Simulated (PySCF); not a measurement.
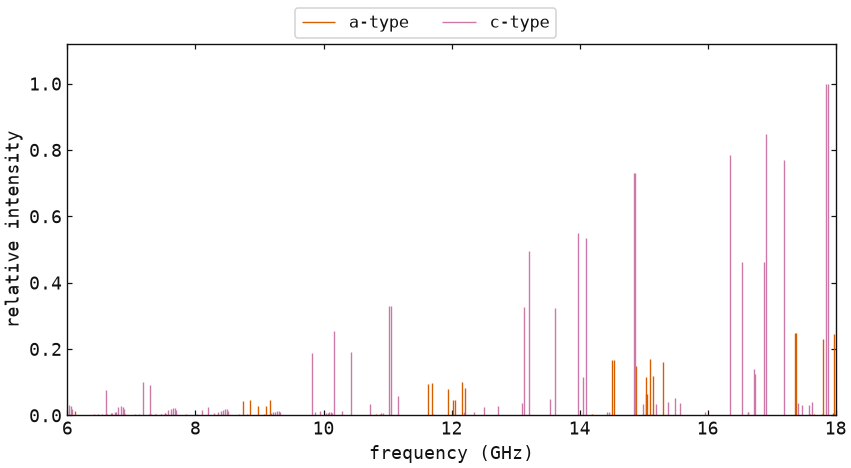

C₂H₂Cl₃F (1,1,1-trichloro-2-fluoroethane), SMILES FCC(Cl)(Cl)Cl. Simulated rotational absorption lines between 6 and 18 GHz at 5 K: rigid rotor with the equilibrium constants and dipole of one optimised conformer (PBE0-D3(BJ)/def2-SVP, PySCF 2.14.0), commonest isotopes; no centrifugal distortion, hyperfine structure, internal rotation or nuclear-spin weights; lines within 1 MHz of each other are summed. Lines of different type are drawn apart.

What are the rotational constants, and what kind of rotor is it?

Answer. Rotational constants A, B, C = 1.908, 1.567, 1.426 GHz; Ray's κ = −0.42, an asymmetric top on the prolate side.

Assign the strongest lines, as J(Ka,Kc).

Answer.
```csv
GHz,upper,lower,type,relative intensity
17.84,"5(4,1)","4(3,1)",c,1.00
17.87,"5(4,2)","4(3,2)",c,1.00
16.91,"5(3,2)","4(2,2)",c,0.85
16.35,"5(2,3)","4(1,3)",c,0.78
```

Caveats: coarse grid, loose stop and no frequency check, small forces are noise and the end may be a saddle.

Run time: the PBE0-D3(BJ)/def2-SVP geometry optimisation behind this (8 atoms in its input) needed 23 s (wall time) on one thread (processor not recorded).
